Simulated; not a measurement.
```sh
dft run in.yaml --threads 2 --pin off --events-out ev --progress --plain --max-ram 22528MiB --backend cuda --devices 0, --max-vram 18GiB
```

```yaml
crystal:
  periodic: [false, false, false]
  atoms:
    - {symbol: C, position_ang: [0.078787, -1.544456, -0.457797]}
    - {symbol: C, position_ang: [0.117557, -0.716168, 0.807401]}
    - {symbol: O, position_ang: [-0.643133, 0.482241, 0.727105]}
    - {symbol: C, position_ang: [-0.002523, 1.551981, 0.156165]}
    - {symbol: O, position_ang: [-0.022367, 1.549882, -1.213333]}
    - {symbol: F, position_ang: [-0.660306, 2.652094, 0.622769]}
    - {symbol: H, position_ang: [-0.953207, -1.773629, -0.732166]}
    - {symbol: H, position_ang: [0.554013, -1.026440, -1.291434]}
    - {symbol: H, position_ang: [0.603826, -2.488927, -0.293781]}
    - {symbol: H, position_ang: [1.152475, -0.472161, 1.080425]}
    - {symbol: H, position_ang: [-0.318771, -1.271341, 1.639807]}
    - {symbol: H, position_ang: [1.048493, 1.620873, 0.460961]}
    - {symbol: H, position_ang: [-0.934442, 1.401353, -1.491422]}
basis:
  gaussian: {orbitals: "def2-QZVPP.json"}
correlation: {method: mp2}
```

What structure does this define?

The molecule is C₃H₇FO₂. As SMILES it reads `CCO[C@@H](O)F`. It has no ring. Among its groups: alcohol, ether, C–F bond. This geometry has C1 symmetry. Coordination: 3 C tetrahedral; 2 O bent.

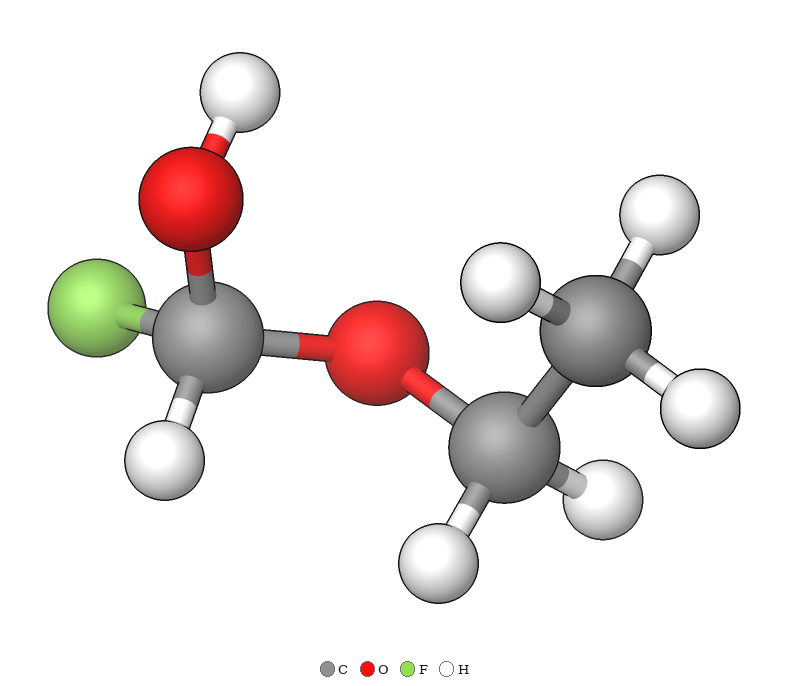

The MP2/def2-QZVPP single point behind this (13 atoms in its input) needed 2.7 s (wall time) on one NVIDIA H100 GPU, with 2 threads of AMD EPYC 7R13. The host and GPU were shared, and the program was a development build.
